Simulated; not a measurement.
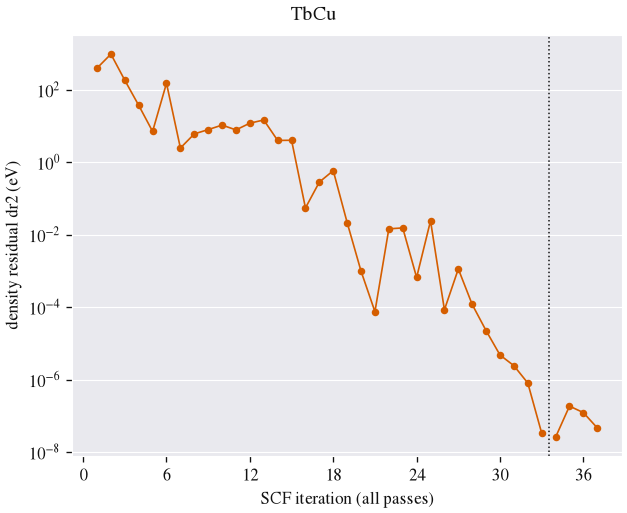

The plot shows the SCF iterations of a calculation: density residual dr2. The dotted line parts a first SCF on fewer bands from the closing SCF on all bands, which starts from the first one's density.

The run: TbCu (Cmmm, 2 atoms in the cell), by the program, DFT PBE+U, scalar-relativistic, plane waves, PAW; cutoff 420 eV, 10×10×8 k-mesh, Gaussian smearing of 0.05 eV, no spin polarisation, U = 6 eV on Tb f.

How did this run end?

The run converged; it took 37 iterations in all. There are 2 passes, of 33 and 4 iterations. In pass 1 (steps counted along the axis), the residual falls unevenly and jumps up by a factor of two or more 8 times on the way down, most sharply at step 22 (by a factor of about 200).

The PBE+U single point behind this (2 atoms in its input) took 22 s of wall time on 2 threads of AMD EPYC 7B13 (Zen 3), with a peak memory of 0.59 GiB. The host was shared, so the time is rough. The program was a development build.
